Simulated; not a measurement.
**CH₅ClOSSi: geometry optimisation**

The task: find the minimum of CH₅ClOSSi nearest to the start.

Method: RKS r2SCAN-D4/def2-SVP; program: unnamed code.

### 1 Where the work starts

10 atoms, charge 0, spin multiplicity 1.

Atoms are counted from 1 here; the program's logs count them from 0.

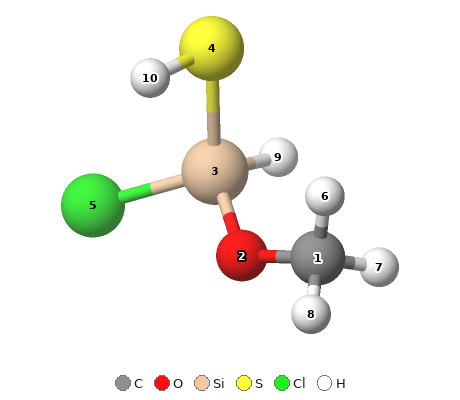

Start geometry, drawn with carbon grey, oxygen red, silicon light orange, sulfur yellow, chlorine green, hydrogen white; atoms are numbered from 1 in the order of the file.

Coordinates:

```
atom    x (Å)    y (Å)    z (Å)
  C1   0.5771  -0.3023  -1.4595
  O2   0.9292   0.0267  -0.1239
 Si3  -0.0612  -0.2088   1.1948
  S4  -2.0014   0.6759   0.9138
 Cl5   0.9720   0.6492   2.7655
  H6  -0.4336   0.0783  -1.7261
  H7   0.5904  -1.4017  -1.6310
  H8   1.3206   0.1613  -2.1373
  H9  -0.3214  -1.6526   1.4959
 H10  -1.4885   1.9228   0.7108
```

### 2 Relaxation

Contents of input.yaml:

```yaml
crystal:
  periodic: [false, false, false]
  atoms:
    - { symbol: C, position_ang: [0.577066, -0.302271, -1.459546] }
    - { symbol: O, position_ang: [0.929154, 0.026705, -0.12391] }
    - { symbol: Si, position_ang: [-0.061188, -0.208778, 1.194795] }
    - { symbol: S, position_ang: [-2.001416, 0.675876, 0.913792] }
    - { symbol: Cl, position_ang: [0.97201, 0.649244, 2.765547] }
    - { symbol: H, position_ang: [-0.43365, 0.078259, -1.7261] }
    - { symbol: H, position_ang: [0.5904, -1.401718, -1.630998] }
    - { symbol: H, position_ang: [1.320559, 0.161296, -2.137261] }
    - { symbol: H, position_ang: [-0.32136, -1.652597, 1.495858] }
    - { symbol: H, position_ang: [-1.488476, 1.922784, 0.710823] }
basis:
  gaussian: { orbitals: def2-SVP }
hamiltonian:
  xc: r2scan
  dispersion: d4
output:
  forces: true
relax:
  f_tol: 0.003
  max_steps: 120
```

Started as:

```bash
$ dft run input.yaml --threads 1 --pin off --max-ram 2560MiB --backend cpu --events-out ev --progress --plain --runs-dir out
```

The program printed:

```text
Warning: RAYON_NUM_THREADS=1 ignored (pool sized by the plan → 1); use --threads N
The last accepted step is kept in <dir> (removed where the run ends without a failure and the disk answers)
Engine: dft, aarch64-unknown-linux-gnu
Functional definition: r2SCAN
  parameter k0 = 0.174
  parameter k1 = 0.065
  parameter a1 = 4.9479
  exchange = r2scan_x(k0 = k0, k1 = k1, a1 = a1)
  correlation = r2scan_c
1187 factors; their error is unknown
mean field evaluation 1: about -34383.6245 eV, gradient 4.7e1 eV
mean field evaluation 2: about -34370.4812 eV, gradient 9.3e1 eV
mean field evaluation 4: about -34388.2175 eV, gradient 4.8e0 eV
mean field evaluation 8: about -34388.2624 eV, gradient 6.6e-2 eV
mean field evaluation 16: about -34388.1854 eV, gradient 6.1e-5 eV
mean field -34388.18535354 eV, -1263.7425025935 hartree, gradient 1.5e-5 eV, S^2 0.000000; 0 other end points of the search recorded, 0 dependent functions left out
the calculation of the forces begins
reference -34388.18536288 eV, -1263.7425029365 hartree; 33, 33 occupied and 74, 74 virtual orbitals, 1187 factors
relax step   1: F+E_penalty+E_count = -34388.25178034 eV  Δ(F+E_penalty+E_count) = +0.000e0 eV  max|allowed force component| = 3.384e-1 eV/Å  Δτ_max = 0.0000 Å  (29 SCF iters, accepted)
these checks for a lower state are left out or cut short: starts, cluster_reference, orbital_swaps, neighbouring_geometries, increment
1187 factors; their error is unknown
mean field -34388.19587392 eV, -1263.7428892101 hartree, gradient 1.2e-5 eV, S^2 0.000000; 0 other end points of the search recorded, 0 dependent functions left out
the calculation of the forces begins
reference -34388.19588323 eV, -1263.7428895522 hartree; 33, 33 occupied and 74, 74 virtual orbitals, 1187 factors
relax step   2: F+E_penalty+E_count = -34388.26239908 eV  Δ(F+E_penalty+E_count) = -1.062e-2 eV  max|allowed force component| = 1.992e-1 eV/Å  Δτ_max = 0.0162 Å  (31 SCF iters, accepted)
these checks for a lower state are left out or cut short: starts, cluster_reference, orbital_swaps, neighbouring_geometries, increment
1187 factors; their error is unknown
mean field evaluation 32: about -34388.1973 eV, gradient 1.1e-5 eV
mean field -34388.19728319 eV, -1263.7429409999 hartree, gradient 1.1e-5 eV, S^2 0.000000; 0 other end points of the search recorded, 0 dependent functions left out
the calculation of the forces begins
reference -34388.19729248 eV, -1263.7429413413 hartree; 33, 33 occupied and 74, 74 virtual orbitals, 1187 factors
relax step   3: F+E_penalty+E_count = -34388.26382910 eV  Δ(F+E_penalty+E_count) = -1.430e-3 eV  max|allowed force component| = 6.096e-2 eV/Å  Δτ_max = 0.0193 Å  (31 SCF iters, accepted)
these checks for a lower state are left out or cut short: starts, cluster_reference, orbital_swaps, neighbouring_geometries, increment
1187 factors; their error is unknown
mean field -34388.19802482 eV, -1263.7429682545 hartree, gradient 1.1e-5 eV, S^2 0.000000; 0 other end points of the search recorded, 0 dependent functions left out
the calculation of the forces begins
reference -34388.19803412 eV, -1263.7429685963 hartree; 33, 33 occupied and 74, 74 virtual orbitals, 1187 factors
relax step   4: F+E_penalty+E_count = -34388.26455381 eV  Δ(F+E_penalty+E_count) = -7.247e-4 eV  max|allowed force component| = 2.519e-2 eV/Å  Δτ_max = 0.0168 Å  (30 SCF iters, accepted)
these checks for a lower state are left out or cut short: starts, cluster_reference, orbital_swaps, neighbouring_geometries, increment
1187 factors; their error is unknown
mean field -34388.19803372 eV, -1263.7429685813 hartree, gradient 1.1e-5 eV, S^2 0.000000; 0 other end points of the search recorded, 0 dependent functions left out
the calculation of the forces begins
reference -34388.19804302 eV, -1263.7429689231 hartree; 33, 33 occupied and 74, 74 virtual orbitals, 1187 factors
relax step   5: F+E_penalty+E_count = -34388.26456713 eV  Δ(F+E_penalty+E_count) = -1.333e-5 eV  max|allowed force component| = 3.624e-2 eV/Å  Δτ_max = 0.0079 Å  (32 SCF iters, accepted)
these checks for a lower state are left out or cut short: starts, cluster_reference, orbital_swaps, neighbouring_geometries, increment
1187 factors; their error is unknown
mean field -34388.19657938 eV, -1263.7429151355 hartree, gradient 1.1e-5 eV, S^2 0.000000; 0 other end points of the search recorded, 0 dependent functions left out
the calculation of the forces begins
reference -34388.19658869 eV, -1263.7429154777 hartree; 33, 33 occupied and 74, 74 virtual orbitals, 1187 factors
relax step   6: F+E_penalty+E_count = -34388.26308717 eV  Δ(F+E_penalty+E_count) = +1.480e-3 eV  max|allowed force component| = 1.027e-1 eV/Å  Δτ_max = 0.0236 Å  (29 SCF iters, rejected (line search))
these checks for a lower state are left out or cut short: starts, cluster_reference, orbital_swaps, neighbouring_geometries, increment
1187 factors; their error is unknown
mean field -34388.19822100 eV, -1263.7429754636 hartree, gradient 1.1e-5 eV, S^2 0.000000; 0 other end points of the search recorded, 0 dependent functions left out
the calculation of the forces begins
reference -34388.19823030 eV, -1263.7429758056 hartree; 33, 33 occupied and 74, 74 virtual orbitals, 1187 factors
relax step   7: F+E_penalty+E_count = -34388.26473581 eV  Δ(F+E_penalty+E_count) = -1.687e-4 eV  max|allowed force component| = 7.021e-3 eV/Å  Δτ_max = 0.0118 Å  (32 SCF iters, accepted)
these checks for a lower state are left out or cut short: starts, cluster_reference, orbital_swaps, neighbouring_geometries, increment
1187 factors; their error is unknown
mean field evaluation 64: about -34388.1983 eV, gradient 5.1e-4 eV
mean field -34388.19826616 eV, -1263.7429771235 hartree, gradient 9.5e-6 eV, S^2 0.000000; 0 other end points of the search recorded, 0 dependent functions left out
the calculation of the forces begins
reference -34388.19827547 eV, -1263.7429774656 hartree; 33, 33 occupied and 74, 74 virtual orbitals, 1187 factors
relax step   8: F+E_penalty+E_count = -34388.26476929 eV  Δ(F+E_penalty+E_count) = -3.348e-5 eV  max|allowed force component| = 3.031e-3 eV/Å  Δτ_max = 0.0041 Å  (25 SCF iters, accepted)
these checks for a lower state are left out or cut short: starts, cluster_reference, orbital_swaps, neighbouring_geometries, increment
1187 factors; their error is unknown
mean field -34388.19830145 eV, -1263.7429784203 hartree, gradient 1.2e-5 eV, S^2 0.000000; 0 other end points of the search recorded, 0 dependent functions left out
the calculation of the forces begins
reference -34388.19831077 eV, -1263.7429787627 hartree; 33, 33 occupied and 74, 74 virtual orbitals, 1187 factors
relax step   9: F+E_penalty+E_count = -34388.26479099 eV  Δ(F+E_penalty+E_count) = -2.170e-5 eV  max|allowed force component| = 3.796e-3 eV/Å  Δτ_max = 0.0074 Å  (25 SCF iters, accepted)
these checks for a lower state are left out or cut short: starts, cluster_reference, orbital_swaps, neighbouring_geometries, increment
1187 factors; their error is unknown
mean field -34388.19831829 eV, -1263.7429790392 hartree, gradient 1.2e-5 eV, S^2 0.000000; 0 other end points of the search recorded, 0 dependent functions left out
the calculation of the forces begins
reference -34388.19832761 eV, -1263.7429793817 hartree; 33, 33 occupied and 74, 74 virtual orbitals, 1187 factors
relax step  10: F+E_penalty+E_count = -34388.26479459 eV  Δ(F+E_penalty+E_count) = -3.602e-6 eV  max|allowed force component| = 7.911e-3 eV/Å  Δτ_max = 0.0076 Å  (25 SCF iters, accepted)
these checks for a lower state are left out or cut short: starts, cluster_reference, orbital_swaps, neighbouring_geometries, increment
1187 factors; their error is unknown
mean field -34388.19832590 eV, -1263.7429793190 hartree, gradient 8.1e-6 eV, S^2 0.000000; 0 other end points of the search recorded, 0 dependent functions left out
the calculation of the forces begins
reference -34388.19833523 eV, -1263.7429796615 hartree; 33, 33 occupied and 74, 74 virtual orbitals, 1187 factors
relax step  11: F+E_penalty+E_count = -34388.26480225 eV  Δ(F+E_penalty+E_count) = -7.659e-6 eV  max|allowed force component| = 3.833e-3 eV/Å  Δτ_max = 0.0024 Å  (24 SCF iters, accepted)
these checks for a lower state are left out or cut short: starts, cluster_reference, orbital_swaps, neighbouring_geometries, increment
1187 factors; their error is unknown
mean field -34388.19832721 eV, -1263.7429793670 hartree, gradient 2.2e-5 eV, S^2 0.000000; 0 other end points of the search recorded, 0 dependent functions left out
the calculation of the forces begins
reference -34388.19833653 eV, -1263.7429797095 hartree; 33, 33 occupied and 74, 74 virtual orbitals, 1187 factors
relax step  12: F+E_penalty+E_count = -34388.26480749 eV  Δ(F+E_penalty+E_count) = -5.239e-6 eV  max|allowed force component| = 2.615e-3 eV/Å  Δτ_max = 0.0020 Å  (23 SCF iters, accepted)
1187 factors; their error is unknown
mean field evaluation 96: about -34388.2350 eV, gradient 4.6e0 eV
mean field -34388.19832721 eV, -1263.7429793670 hartree, gradient 2.1e-5 eV, S^2 0.000000; 1 other end points of the search recorded, 0 dependent functions left out
the calculation of the forces begins
reference -34388.19833653 eV, -1263.7429797095 hartree; 33, 33 occupied and 74, 74 virtual orbitals, 1187 factors
Total energy: -34388.26481681 eV, -1263.7454228147 hartree
Atom 0 at     0.577338    -0.304874    -1.461485 Å, force     0.000641     0.001753    -0.002018 eV/Å
Atom 1 at     0.906995     0.039857    -0.128397 Å, force     0.001768     0.000587    -0.001659 eV/Å
Atom 2 at    -0.061918    -0.204424     1.183804 Å, force    -0.002108     0.000091     0.002615 eV/Å
Atom 3 at    -1.995992     0.673546     0.927910 Å, force     0.000210    -0.000715     0.000026 eV/Å
Atom 4 at     0.968272     0.645519     2.749529 Å, force    -0.000106    -0.000046    -0.000007 eV/Å
Atom 5 at    -0.416737     0.083144    -1.746469 Å, force     0.000594    -0.000169     0.000388 eV/Å
Atom 6 at     0.581899    -1.400005    -1.606790 Å, force    -0.000697    -0.000719     0.000532 eV/Å
Atom 7 at     1.334429     0.136594    -2.125889 Å, force    -0.000695    -0.000644     0.000444 eV/Å
Atom 8 at    -0.312238    -1.638254     1.474329 Å, force     0.000050    -0.000031    -0.000172 eV/Å
Atom 9 at    -1.498949     1.917697     0.736457 Å, force     0.000343    -0.000108    -0.000150 eV/Å
Dipole moment:    -0.056134    -0.055347    -0.424391 e Å
```

Run time: 1.8 min. Hardware: 1 thread of Arm Neoverse V2, shared host; peak memory 0.2 GiB.

Step by step: (the energy doesn't fall at every step)

```
step  energy from step 1 (eV)  largest force component (eV/Å)
   1                   0.0000                          0.3384
   2                  -0.0106                          0.1992
   3                  -0.0120                          0.0610
   4                  -0.0128                          0.0252
   5                  -0.0128                          0.0362
   6                  -0.0113                          0.1027
   7                  -0.0130                          0.0070
   8                  -0.0130                          0.0030
   9                  -0.0130                          0.0038
  10                  -0.0130                          0.0079
  11                  -0.0130                          0.0038
  12                  -0.0130                          0.0026
```

Bonds that changed most:

```
   bond  before (Å)  after (Å)  change (Å)
 O2–Si3       1.666      1.649      -0.017
 Si3–H9       1.498      1.484      -0.013
 Si3–S4       2.151      2.139      -0.011
 S4–H10       1.363      1.353      -0.010
Si3–Cl5       2.067      2.058      -0.009
  C1–H7       1.113      1.105      -0.008
  C1–H8       1.108      1.100      -0.008
  C1–H6       1.112      1.105      -0.008
```

### 3 Summary of results

```
             quantity      value
        energy gained  0.0130 eV
root mean square move    0.023 Å
        dipole moment     2.07 D
```

What this shows: Bond lengths: C1–O2 1.416 Å, C1–H6 1.105 Å, C1–H7 1.105 Å, C1–H8 1.100 Å, O2–Si3 1.649 Å, Si3–S4 2.139 Å, Si3–Cl5 2.058 Å, Si3–H9 1.484 Å, S4–H10 1.353 Å. Angles: O2–C1–H6 111.5°, O2–C1–H7 111.4°, O2–C1–H8 108.1°, H6–C1–H7 108.5°, H6–C1–H8 108.8°, H7–C1–H8 108.4°, C1–O2–Si3 125.2°, O2–Si3–S4 112.0°, O2–Si3–Cl5 104.5°, O2–Si3–H9 113.4°, S4–Si3–Cl5 112.0°, S4–Si3–H9 105.5°, Cl5–Si3–H9 109.5°, Si3–S4–H10 93.6°. No frequencies were computed here.
